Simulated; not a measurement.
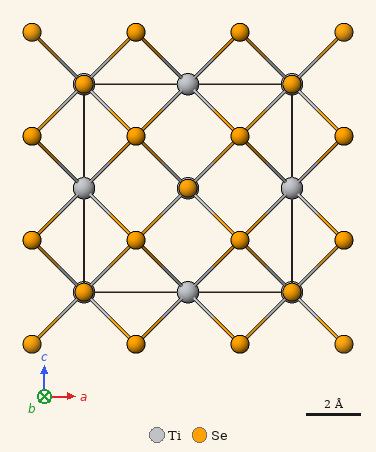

Solid TiSe3 (a generated structure, set up in Fm-3m) (coarse preliminary run), before the relaxation. The picture is a ball-and-stick view of the conventional cell (4 times the calculation's cell), seen along the b axis. Lengths and directions refer to the drawn axes.

The calculation used an electronic-structure code, DFT PBE, scalar-relativistic, plane waves, PAW.

The input:
```yaml
crystal:
  lattice:
    - [0.0, 3.86428631, 3.86428631]
    - [3.86428631, 0.0, 3.86428631]
    - [3.86428631, 3.86428631, 0.0]
  atoms:
    - { symbol: Ti, position: [0.5, 0.5, 0.5], spin: 1.0 }
    - { symbol: Se, position: [0.25, 0.25, 0.25] }
    - { symbol: Se, position: [0.75, 0.75, 0.75] }
    - { symbol: Se, position: [0.0, 0.0, 0.0] }
basis:
  ecutwfc: 420
kpoints:
  mp_grid: { grid: [4, 4, 4] }
hamiltonian:
  xc: pbe
scf:
  occupations: { method: gaussian, width: 0.1 }
  lower_state_search: "off"
output:
  forces: true
  stress: true
  eigenvalues: true
  populations: true
magnetization:
  spin_polarized: true
relax:
  adjacent_minimum: "off"
  f_tol: 0.04
  max_steps: 70
  cell: { stress_tol: 0.4 }
```

Command:
```bash
dft run input.yaml --threads 1 --pin off --max-ram 2560MiB --backend cpu --events-out ev --progress --plain --runs-dir out
```

Predict the outcome.

Answer. The atoms keep their places relative to the cell (all moves are under 0.005 Å). The volume changes by −35.1 %, with a = b = c 7.729 → 6.690 Å (−13.4 %). Some distances before and after: Se2–Se3 3.864 → 3.345 Å, Ti1–Se4 3.864 → 3.345 Å, Se2–Se4 3.347 → 2.897 Å, Ti1–Se2 3.347 → 2.897 Å. The space group stays Fm-3m (No. 225). The energy falls by 2.625 eV per cell of the calculation in 4 accepted moves (5 points after the start). All forces vanish by symmetry, so only the cell relaxes. Pressure: −13.07 GPa at the start and −0.30 GPa at the end. At 1 point the geometry stayed and the basis and grid were re-selected for the new cell (energy shift of 2.5 meV per cell of the calculation at most each time). The program noted that the starting moments weren't kept. The run may lie on a higher electronic state than the lowest, so the end point isn't shown to be the ground-state structure.

Step by step:

```csv
step,"E − E(0), meV/atom","pressure, GPa","volume, Å³/atom",note
0,0.00,-13.07,28.852,
1,-331.59,-12.86,24.835,
2,-582.33,-8.31,21.209,
3,-649.50,3.56,17.954,
4,-656.82,-0.30,18.714,
5,-656.20,-0.30,18.714,"same geometry, new basis"
```

Final geometry:

```xyz
4
Lattice="0.0000 3.3450 3.3450 3.3450 0.0000 3.3450 3.3450 3.3450 0.0000" Properties=species:S:1:pos:R:3 pbc="T T T"
Ti    3.3450    3.3450    3.3450
Se    1.6725    1.6725    1.6725
Se    5.0175    5.0175    5.0175
Se    6.6900    6.6900    6.6900
```

The end point in the same view:

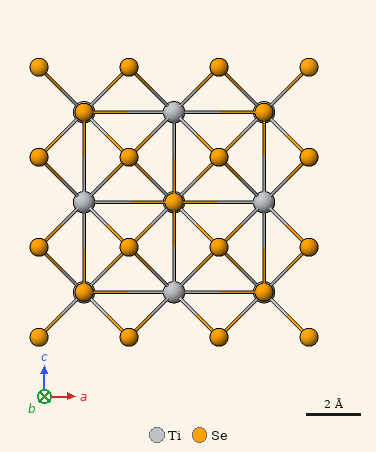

The PBE cell relaxation behind this (4 atoms in its input) took 1.9 min on one thread of Intel Xeon at 2.5 GHz (Skylake/Cascade Lake), with a peak memory of 0.46 GiB. The host was shared, and the program was a development build.
